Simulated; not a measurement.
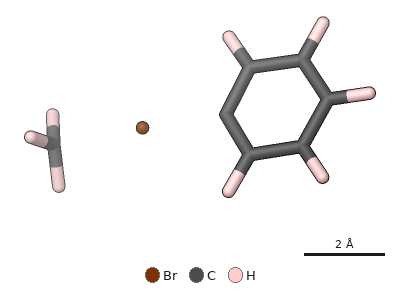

C7H8Br (multiplicity 2) (coarse preliminary run), before the saddle-point search. The picture is a stick view, seen at a tilt.

The reaction that was planned forms Br1–C8 and breaks Br1–C2 (atoms numbered from 1 in input order).

Method: UKS PBE0-D4/def2-SVP.

The input:
```yaml
crystal:
  periodic: [false, false, false]
  atoms:
    - {symbol: Br, position_ang: [0.246441, -0.944149, 1.717436]}
    - {symbol: C, position_ang: [0.020865, 0.103797, -0.245382]}
    - {symbol: C, position_ang: [-0.677504, -0.547802, -1.242644]}
    - {symbol: C, position_ang: [-0.829950, 0.125301, -2.458621]}
    - {symbol: C, position_ang: [-0.290826, 1.400215, -2.631378]}
    - {symbol: C, position_ang: [0.408409, 2.015834, -1.593128]}
    - {symbol: C, position_ang: [0.574148, 1.363027, -0.367801]}
    - {symbol: C, position_ang: [0.366632, -2.035731, 3.891379]}
    - {symbol: H, position_ang: [-1.093146, -1.544438, -1.086109]}
    - {symbol: H, position_ang: [-1.377445, -0.354766, -3.273949]}
    - {symbol: H, position_ang: [-0.417853, 1.919512, -3.583949]}
    - {symbol: H, position_ang: [0.829827, 3.014975, -1.731363]}
    - {symbol: H, position_ang: [1.115702, 1.827855, 0.457563]}
    - {symbol: H, position_ang: [1.167818, -2.749217, 3.688636]}
    - {symbol: H, position_ang: [-0.651675, -2.424821, 3.949400]}
    - {symbol: H, position_ang: [0.608457, -1.169390, 4.510010]}
basis:
  gaussian: {orbitals: def2-SVP}
magnetization: {spin_polarized: true, initial_magnetization: 1}
hamiltonian: {xc: pbe0, dispersion: d4}
saddle:
  f_tol: 0.03
  max_steps: 150
  mode_guess:
    - [0.1502, -0.9168, 1.7702]
    - [-0.1009, 0.4686, -0.8776]
    - [0.0000, 0.0000, 0.0000]
    - [0.0000, 0.0000, 0.0000]
    - [0.0000, 0.0000, 0.0000]
    - [0.0000, 0.0000, 0.0000]
    - [0.0000, 0.0000, 0.0000]
    - [-0.0493, 0.4482, -0.8926]
    - [0.0000, 0.0000, 0.0000]
    - [0.0000, 0.0000, 0.0000]
    - [0.0000, 0.0000, 0.0000]
    - [0.0000, 0.0000, 0.0000]
    - [0.0000, 0.0000, 0.0000]
    - [0.0000, 0.0000, 0.0000]
    - [0.0000, 0.0000, 0.0000]
    - [0.0000, 0.0000, 0.0000]
```

Where does the saddle-point search end?

Answer. The search converged after 11 steps with a largest force component of 0.0064 eV/Å and a curvature of −10.71 eV/Å² along the mode that it followed. The largest move after the best rigid fit is that of C8, 0.27 Å. By element the largest moves are C 0.27 Å, H 0.18 Å, Br 0.08 Å. Among the contacts that change: Br1–C8 2.436 → 2.112 Å. Bond angles that change, for instance: H14–C8–H15 117.5° → 113.5°.

The structure at the end:

```xyz
16

Br    0.2933   -0.9946    1.7474
C     0.0265    0.0698   -0.1865
C    -0.6745   -0.5763   -1.1858
C    -0.8272    0.0971   -2.4021
C    -0.2869    1.3719   -2.5732
C     0.4106    1.9874   -1.5333
C     0.5747    1.3315   -0.3089
C     0.3464   -1.9085    3.6510
H    -1.0915   -1.5743   -1.0331
H    -1.3739   -0.3816   -3.2191
H    -0.4116    1.8915   -3.5260
H     0.8319    2.9869   -1.6710
H     1.1167    1.7981    0.5168
H     1.1309   -2.6679    3.5735
H    -0.6529   -2.3282    3.7999
H     0.5874   -1.1027    4.3506
```

The end point in the same view:

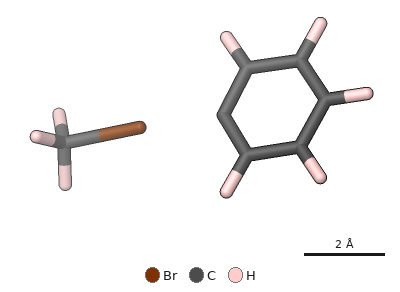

Time and hardware: the run behind this (16 atoms in its input) took 2 min of wall time on one NVIDIA H100 GPU, with 4 threads (processor not recorded). The GPU was shared with other jobs. The program was a development build.
